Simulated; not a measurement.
# Band gap in an electric field: 1T-GeCl₂ under 1T-ZnCl2, AA

Runs of 1T-GeCl₂ under 1T-ZnCl2, AA, by PBE; each point is a run of its own.

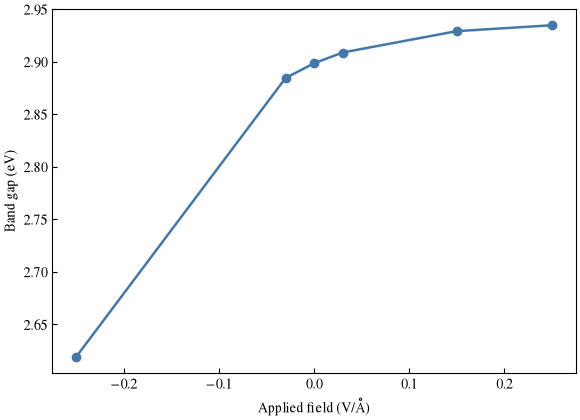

Without a field the gap is 2.90 eV; at -0.25 V/Å it is 2.62 eV.

| Applied field (V/Å) | Band gap (eV) |
| --- | --- |
| −0.25 | 2.62 |
| −0.03 | 2.88 |
| 0 | 2.90 |
| 0.03 | 2.91 |
| 0.15 | 2.93 |
| 0.25 | 2.93 |

Values given without a source come from calculations.

Wall times in the study that this comes from, which may hold more runs than are used here (PBE-D3(BJ), ZnGeCl4, 6 atoms, k-mesh 18×18×1, cutoff 420 eV), all on 4 threads of Arm Neoverse V2, shared host:

| run | runs | wall time |
| --- | --- | --- |
| SCF, bands and DOS | 2 | 23 to 24 s each |
| SCF and bands | 4 | 16 s each |
